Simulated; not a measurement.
# Distances in 50SiO₂–29CaO–21ZnO (mol %) glass

A 50SiO₂–29CaO–21ZnO (mol %) glass at 3.01 g/cm³. 140 atoms were melted at 4000 K with the pair potential of Pedone and co-workers (2006) and cooled to 300 K at 25 K/ps, and the energy was minimised. g(r) compares the number of pairs at each distance with that of a uniform spread of atoms; distances are smeared by 0.09 Å. Other pairs aren't drawn.

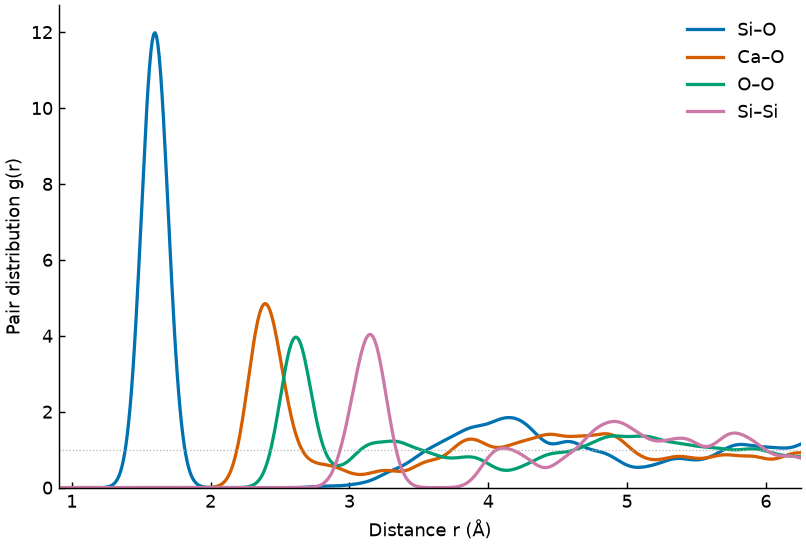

The Si–O bonds average 1.61 Å, with a spread of 0.03 Å, and no Si–O pair lies between 1.74 and 2.83 Å, so neighbours can be counted without a choice of cutoff: every Si atom has four. The first O–O peak is at 2.61 Å, 1.62 times the bond length; in a regular tetrahedron the edge is 1.63 times the distance from the centre to a corner. g(r) of Ca–O peaks at 2.4 Å. Counted to 3.1 Å, a Ca atom has 5.7 O neighbours on average, and 0.1 Å less or more makes that 5.5 or 5.9. Beyond 6.3 Å, half the width of the box, the cell's own copies would show.

Values given without a source come from calculations.

Run time: 77 s on 4 threads of Arm Neoverse V1, shared host (SCF and DOS, PBEsol, Ca4Zn3Si7O21, 140 atoms, k-mesh 1×1×1, cutoff 420 eV).
